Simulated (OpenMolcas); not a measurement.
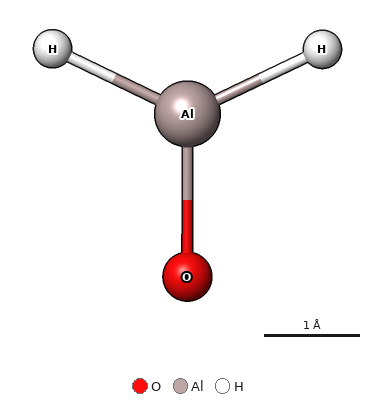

Fig. 1: The structure (ball-and-stick view, seen on its broad side). Sticks mark near contacts. Bond lengths as drawn: Al–H 1.58 Å and Al–O 1.73 Å.

## Run report: AlH₂O (charge +1), single-point calculation (part 1 of 2)

System: AlH₂O, charge +1.
Method: CCSD(T)/def2-TZVPP, RHF (OpenMolcas 26.06).

The run did not end well. The geometry is that of the parent species in another charge or spin state. The geometry comes from this level: PBE0-D4/def2-TZVP.

The input:
```
&GATEWAY
BasLib=$CurrDir
Coord=mol.xyz
Basis=def2-TZVPP
Group=NoSym
&SEWARD
High
&SCF
Charge=1
Thresholds=1e-10 1e-07 1e-07 1e-05
PrOrbitals=1 1
&CHCC
Frozen=6
Threshold=1e-08
MaxIterations=80
&CHT3
Frozen=6
```

File mol.xyz:
```
4

O      0.062600    -0.856300     1.401400
Al     0.011300     0.029900    -0.080400
H     -1.149600    -0.360800    -1.076000
H      1.131100     1.126800    -0.265300
```

Machine: 1 thread of Arm Neoverse V1, 24 GiB of memory available, shared host.

Run as:
```bash
export MOLCAS_MEM=1860
pymolcas test.inp > test.log
```

Log:
```
--- Start Module: gateway ---

                                              &GATEWAY

                       available to each process: 1.9 GB of memory, 1 thread

 Basis Set     1 Label: O.DEF2-TZVPP
 Basis set is read from library:.
 basistype.tbl is not found

 Basis Set     2 Label: AL.DEF2-TZVPP
 Basis set is read from library:.
 basistype.tbl is not found

 Basis Set     3 Label: H.DEF2-TZVPP
 Basis set is read from library:.
 basistype.tbl is not found

++    Symmetry information:
      ---------------------

                    Character Table for C1

                             E
                    a        1  x, y, xy, Rz, z, xz, Ry, yz, Rx, I
--

++    Basis set information:
      ----------------------

      Basis set label: O.DEF2-TZVPP.........

      Electronic valence basis set:
      ------------------
      Associated Effective Charge   8.000000 au
      Associated Actual Charge      8.000000 au
      Nuclear Model: Point charge

      Shell  nPrim  nBasis  Cartesian Spherical Contaminant
         s      11       5        X
         p       6       3        X
         d       2       2                 X
         f       1       1                 X

      Basis set label: AL.DEF2-TZVPP.........

      Electronic valence basis set:
      ------------------
      Associated Effective Charge  13.000000 au
      Associated Actual Charge     13.000000 au
      Nuclear Model: Point charge

      Shell  nPrim  nBasis  Cartesian Spherical Contaminant
         s      14       5        X
         p       9       5        X
         d       3       3                 X
         f       1       1                 X

      Basis set label: H.DEF2-TZVPP.........

      Electronic valence basis set:
      ------------------
      Associated Effective Charge   1.000000 au
      Associated Actual Charge      1.000000 au
      Nuclear Model: Point charge

      Shell  nPrim  nBasis  Cartesian Spherical Contaminant
         s       5       3        X
         p       2       2        X
         d       1       1                 X
--

++    Molecular structure info:
      -------------------------

                    ************************************************
                    **** Cartesian Coordinates / bohr, angstrom ****
                    ************************************************

     Center  Label                x              y              z                     x              y              z
        1      O1               0.118297      -1.618172       2.648262              0.062600      -0.856300       1.401400
        2      AL2              0.021354       0.056503      -0.151934              0.011300       0.029900      -0.080400
        3      H3              -2.172429      -0.681813      -2.033345             -1.149600      -0.360800      -1.076000
        4      H4               2.137469       2.129343      -0.501344              1.131100       1.126800      -0.265300

                    ***************************************
                    *    InterNuclear Distances / bohr    *
                    ***************************************

               1 O1            2 AL2           3 H3            4 H4
    1 O1       0.000000
    2 AL2      3.264205        0.000000
    3 H3       5.295436        2.982868        0.000000
    4 H4       5.295371        2.982734        5.368878        0.000000

                    *******************************************
                    *    InterNuclear Distances / angstrom    *
                    *******************************************

               1 O1            2 AL2           3 H3            4 H4
    1 O1       0.000000
    2 AL2      1.727343        0.000000
    3 H3       2.802224        1.578466        0.000000
    4 H4       2.802190        1.578395        2.841088        0.000000

                    **************************************
                    *    Valence Bond Angles / degree    *
                    **************************************
                          Atom centers                 Phi
                      3 H3       2 AL2      4 H4       128.31
--

            Nuclear Potential Energy             43.78513096 au

--- Stop Module: gateway /rc=_RC_ALL_IS_WELL_ ---

--- Start Module: seward ---

                                              &SEWARD

                       available to each process: 1.9 GB of memory, 1 thread

               SEWARD will generate:
                  Multipole Moment integrals up to order  2
                  Kinetic Energy integrals
                  Nuclear Attraction integrals (point charge)
                  One-Electron Hamiltonian integrals
                  Velocity integrals
                  Orbital angular momentum around (  0.0541  -0.5090   0.7936 )
                  Velocity quadrupole around (  0.0541  -0.5090   0.7936 )
                  Cholesky decomposed two-electron repulsion integrals
                   - CD Threshold:   1.00E-08

                   Integrals are discarded if absolute value <: 1.00E-40
                   Integral cutoff threshold is set to       <: 1.00E-40

            Nuclear Potential Energy             43.78513096 au

      Basis set specifications :
      Symmetry species         a
      Basis functions          101

--- Stop Module: seward /rc=_RC_ALL_IS_WELL_ ---
--- Module seward spent 3 seconds ---

--- Start Module: scf ---

                                                &SCF

                       available to each process: 1.9 GB of memory, 1 thread

++    Input section:
      --------------

      Header of the integral files:

      Cartesian coordinates in angstrom:
      -----------------------------------------------------
      No.  Label        X            Y            Z
      -----------------------------------------------------
       1   O1         0.06260000  -0.85630000   1.40140000
       2   AL2        0.01130000   0.02990000  -0.08040000
       3   H3        -1.14960000  -0.36080000  -1.07600000
       4   H4         1.13110000   1.12680000  -0.26530000
      -----------------------------------------------------
      Nuclear repulsion energy =   43.78513096
--

++    Orbital specifications:
      -----------------------

      Symmetry species               1
                                     a
      Frozen orbitals                0
      Aufbau                        11
      Start temperature = 0.500
      End temperature   = 0.010
      Temperature Factor= 0.460
      Deleted orbitals               0
      Total number of orbitals     101
      Number of basis functions    101
--

      Molecular charge                           1.000

++    Optimization specifications:
      ----------------------------

      SCF Algorithm: LK-Cholesky
      LK screening threshold:                     4.50E-02
      Local-Exchange (LK) algorithm.
       - the density matrix is decomposed
      The actual AO density is used
      Number of density matrices in core                 5
      Maximum number of NDDO SCF iterations            400
      Maximum number of HF SCF iterations              400
      Threshold for SCF energy change             1.00E-10
      Threshold for density matrix                1.00E-07
      Threshold for Fock matrix                   1.00E-07
      Threshold for linear dependence             1.00E-09
      Threshold at which DIIS is turned on        1.50E-01
      Maximum depth in the DIIS procedure                5
      Maximum depth in the BFGS Hessian update          30
      Threshold at which QNR/C2DIIS is turned on  7.50E-02
      Threshold for Norm(delta) (QNR/C2DIIS)      1.00E-05
      All orbitals punched on: SCFORB
--

      Input vectors read from INPORB
      Orbital file label: *Guess orbitals

++ Convergence information
                                   SCF        iterations: Energy and convergence statistics

Iter     Tot. SCF        One-elec.       Two-elec.     Energy      Max Dij or  Max Fij      DNorm      TNorm      AccCon     Time
         Energy          Energy          Energy        Change      Delta Norm                                                in Sec.
   1  -314.697809701  -514.611357675   156.128417013   0.00E+00    1.12E-01*   4.04E+00*    5.15E+00   1.21E+02   None         1.
   2  -315.428098193  -524.006109507   164.792880354  -7.30E-01*   4.27E-01*   3.66E-01*    6.74E+00   1.24E+02   EDIIS        1.
   3  -315.121443986  -513.073716161   154.167141214   3.07E-01*   3.68E-02*   3.13E-01*    5.14E+00   1.20E+02   EDIIS        1.
   4  -316.900183817  -525.565137594   164.879822816  -1.78E+00*   3.74E-01*   2.41E-01*    4.80E+00   1.24E+02   EDIIS        0.
   5  -316.818158571  -517.757262162   157.153972629   8.20E-02*   7.24E-02*   1.94E-01*    4.78E+00   1.21E+02   EDIIS        0.
   6  -317.429517192  -522.016254289   160.801606136  -6.11E-01*   2.65E-01*   4.02E-02*    4.84E+00   1.23E+02   EDIIS        0.
   7  -317.464779215  -521.636275364   160.386365187  -3.53E-02*   8.62E-02*   3.83E-02*    4.84E+00   1.23E+02   EDIIS        0.
   8  -317.476745553  -521.838854697   160.576978183  -1.20E-02*   1.29E-01*   2.05E-02*    4.84E+00   1.23E+02   EDIIS        0.
   9  -317.481263493  -521.550027757   160.283633302  -4.52E-03*   2.41E-02*   2.65E-02*    4.84E+00   1.23E+02   EDIIS        0.

       Fermi aufbau procedure completed!
      nOcc=   11

  10  -317.483002409  -521.694944789   160.426811419  -1.74E-03*   5.35E-02*   8.12E-03*    4.85E+00   1.23E+02   c2DIIS       0.
  11  -317.483647869  -521.561101868   160.292323038  -6.45E-04*   1.10E-02*   3.46E-03*    4.85E+00   1.23E+02   QNRc2DIIS    0.
  12  -317.483904788  -521.613553743   160.344517993  -2.57E-04*   1.67E-02*   3.19E-03*    4.85E+00   1.23E+02   QNRc2DIIS    0.
  13  -317.484046991  -521.579966765   160.310788813  -1.42E-04*   4.18E-03*   8.19E-04*    4.86E+00   1.23E+02   QNRc2DIIS    0.
  14  -317.484054160  -521.566836339   160.297651218  -7.17E-06*   2.55E-04*   4.57E-05*    4.86E+00   1.23E+02   QNRc2DIIS    0.
  15  -317.484054186  -521.566119404   160.296934257  -2.63E-08*   6.95E-05*   1.26E-05*    4.86E+00   1.23E+02   QNRc2DIIS    0.
  16  -317.484054188  -521.566312683   160.297127534  -1.59E-09*   1.20E-05*   2.60E-06*    4.86E+00   1.23E+02   QNRc2DIIS    0.
  17  -317.484054188  -521.566289533   160.297104384  -8.17E-11    7.05E-07    5.41E-07*    4.86E+00   1.23E+02   QNRc2DIIS    0.
  18  -317.484054188  -521.566281477   160.297096328   2.27E-13*   1.94E-07    2.20E-07*    4.86E+00   1.23E+02   QNRc2DIIS    0.
  19  -317.484054188  -521.566284759   160.297099610  -6.25E-13    5.17E-08    7.15E-08     4.86E+00   1.23E+02   QNRc2DIIS    0.

       Convergence after  19 Iterations
--

 *****************************************************************************************************************************
 *                                             SCF/KS-DFT Program, Final results                                             *
 *                                                       Final Results                                                       *
 *****************************************************************************************************************************

::    Total SCF energy                               -317.4840541877
      One-electron energy                            -521.5662847592
      Two-electron energy                             160.2970996104
      Nuclear repulsion energy                         43.7851309611
      Kinetic energy (interpolated)                   317.5918804000
      Virial theorem                                    0.9996604881
      Total spin, S(S+1)                                0.0000000000
      Total spin, S                                     0.0000000000
      Max non-diagonal density matrix element           0.0000000877
      Max non-diagonal Fock matrix element              0.0000000631
```

Run time: the OpenMolcas run behind this (4 atoms in its input) lasted 5.2 min of wall time on one thread of Arm Neoverse V1. The machine was shared, so the time is rough.
